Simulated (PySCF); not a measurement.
**NMR shielding calculation, with input and output: C₅H₁₀GeSi**

C₅H₁₀GeSi, computed with GIAO PBE/pcSseg-1 NMR shielding, non-relativistic, IEF-PCM chloroform (PySCF 2.14.0).

The geometry comes from this level: PBE0-D3(BJ)/def2-SVP. Figures and captions count atoms from 1; the log counts them from 0 in places.

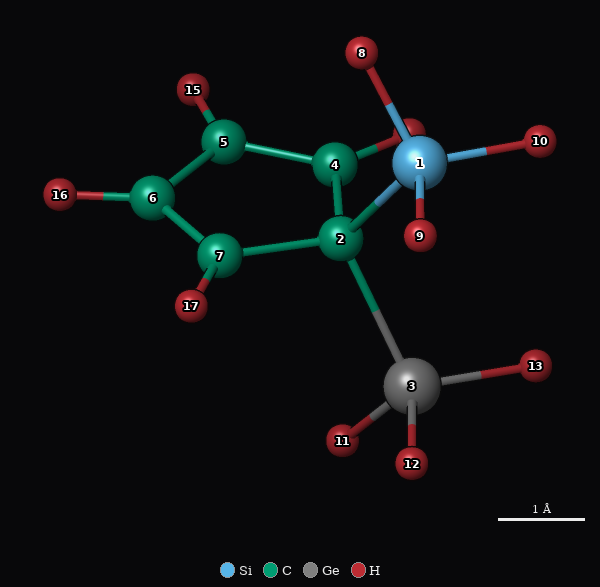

Figure 1. The structure as given in the input (ball-and-stick view, seen at a tilt; atoms are numbered from 1 in the order of the input). Sticks mark near contacts. Bond lengths as drawn: C–C 1.36 to 1.48 Å, C–Ge 1.98 Å, C–H 1.09 Å, C–Si 1.90 Å, Ge–H 1.54 Å and H–Si 1.49 to 1.50 Å.

**Summary**

```csv
quantity,value
outcome,converged
total energy,−2562.030911 hartree
HOMO,−5.53 eV
LUMO,−1.51 eV
dipole moment,0.33 D
"isotropic shielding, Si",400.3 ppm
"isotropic shielding, C",36.9 to 132.1 ppm
"isotropic shielding, Ge",1465.3 ppm
"isotropic shielding, H",24.1 to 28.0 ppm
hardware,"1 CPU thread, shared host"
wall time,23 s
peak memory,0.92 GiB
```

**Notes**

Spin–orbit coupling is left out, which matters for the heavy atoms.

**The input**
```
{"job": {"kind": "nmr", "xc": "PBE", "basis": "pcSseg-1", "solvent": "chloroform", "pop": false}, "charge": 0, "multiplicity": 1}
Si     0.343058     1.710946    -1.020549
C      0.157722     0.080709    -0.068434
Ge     1.901101    -0.821128     0.194711
C     -0.784503    -0.822222    -0.774019
C     -1.855378    -1.066407     0.033759
C     -1.677487    -0.359735     1.279448
C     -0.496848     0.321088     1.240996
H     -1.000296     2.339375    -1.183702
H      1.245404     2.639216    -0.272124
H      0.943877     1.450860    -2.364950
H      1.648816    -2.122009     0.971696
H      2.838758     0.108408     0.987810
H      2.527374    -1.125479    -1.179071
H     -0.624314    -1.209146    -1.781867
H     -2.713276    -1.692958    -0.215223
H     -2.380648    -0.371787     2.113679
H     -0.080357     0.952300     2.027930
```

The first line tells a small driver script what to run in PySCF; the rest is the geometry in Å.

Run as:
```bash
OMP_NUM_THREADS=1 python <driver script> task.json out
```

**Output**
```
coarse grid: 64448 points
cycle   1  E = -2561.8882018998  dE = -5.015e-02  |g| = 1.199e+00  |ddm| = 3.989e+00
cycle   2  E = -2561.6357497278  dE =  2.525e-01  |g| = 1.616e+00  |ddm| = 1.936e+00
cycle   3  E = -2562.0138392431  dE = -3.781e-01  |g| = 2.448e-01  |ddm| = 1.592e+00
cycle   4  E = -2562.0296480297  dE = -1.581e-02  |g| = 8.343e-02  |ddm| = 3.554e-01
cycle   5  E = -2562.0308722659  dE = -1.224e-03  |g| = 2.156e-02  |ddm| = 8.245e-02
cycle   6  E = -2562.0309786468  dE = -1.064e-04  |g| = 6.801e-03  |ddm| = 2.753e-02
cycle   7  E = -2562.0309877621  dE = -9.115e-06  |g| = 2.627e-03  |ddm| = 7.251e-03
final grid: 134728 points
cycle   8  E = -2562.0309003464  dE =  8.977e-06  |g| = 6.374e-03  |ddm| = 9.717e-03
cycle   9  E = -2562.0308410118  dE =  5.933e-05  |g| = 1.610e-02  |ddm| = 2.169e-02
cycle  10  E = -2562.0309113244  dE = -7.031e-05  |g| = 7.354e-04  |ddm| = 1.526e-02
cycle  11  E = -2562.0309114366  dE = -1.122e-07  |g| = 9.896e-05  |ddm| = 7.816e-04
cycle  12  E = -2562.0309114386  dE = -1.957e-09  |g| = 8.916e-06  |ddm| = 1.276e-04
cycle  13  E = -2562.0309114386  dE = -1.774e-11  |g| = 4.998e-06  |ddm| = 1.403e-05
```

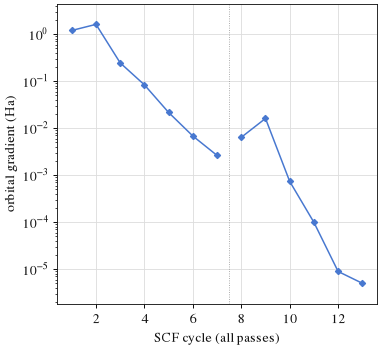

Figure 2. Convergence of the self-consistent field: orbital gradient against the SCF cycle. The dotted line marks the change from a coarse to the final integration grid. The first 7 cycles use a coarse grid, the final grid takes over at cycle 8, and the field converges after 13 cycles in all.

```
converged SCF energy = -2562.0309114386

GIAO shielding tensors (ppm)
atom      isotropic    diamagn.    paramagn.     s11        s22        s33       span
  0 Si     400.349     880.064    -479.715    361.753    379.539    459.756     98.003
  1 C      132.058     254.745    -122.687    107.343    136.917    151.913     44.570
  2 Ge    1465.267    2755.243   -1289.976   1373.630   1414.733   1607.438    233.808
  3 C       36.908     253.464    -216.556    -61.570     31.055    141.240    202.810
  4 C       43.907     252.937    -209.030    -47.768     36.554    142.936    190.703
  5 C       43.918     252.936    -209.018    -47.759     36.586    142.927    190.686
  6 C       36.911     253.461    -216.550    -61.637     31.085    141.286    202.923
  7 H       28.028      28.372      -0.345     23.694     25.929     34.460     10.766
  8 H       26.684      28.962      -2.278     23.261     24.524     32.266      9.006
  9 H       26.683      28.961      -2.279     23.260     24.520     32.267      9.007
 10 H       27.945      28.176      -0.231     20.879     24.161     38.796     17.917
 11 H       26.589      28.683      -2.095     20.221     22.154     37.391     17.170
 12 H       26.589      28.683      -2.094     20.218     22.155     37.394     17.177
 13 H       24.382      32.414      -8.032     22.485     22.932     27.730      5.244
 14 H       24.118      30.857      -6.740     22.228     23.313     26.813      4.585
 15 H       24.118      30.858      -6.739     22.228     23.314     26.814      4.586
 16 H       24.381      32.412      -8.031     22.483     22.931     27.729      5.246
```

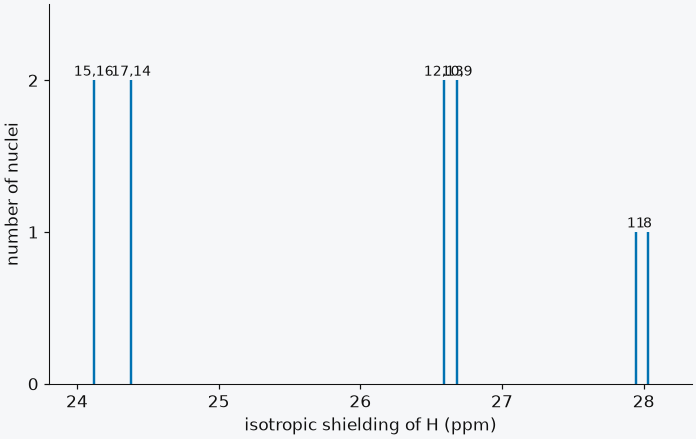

Figure 3. Isotropic shieldings of the hydrogen nuclei in this fixed geometry, labelled by atom number; shielding grows to the right, so chemical shift grows to the left. The least shielded is H15 (24.1 ppm), the most shielded H8 (28.0 ppm).

Hardware used: one thread of Arm Neoverse V2. The machine was shared with other jobs.
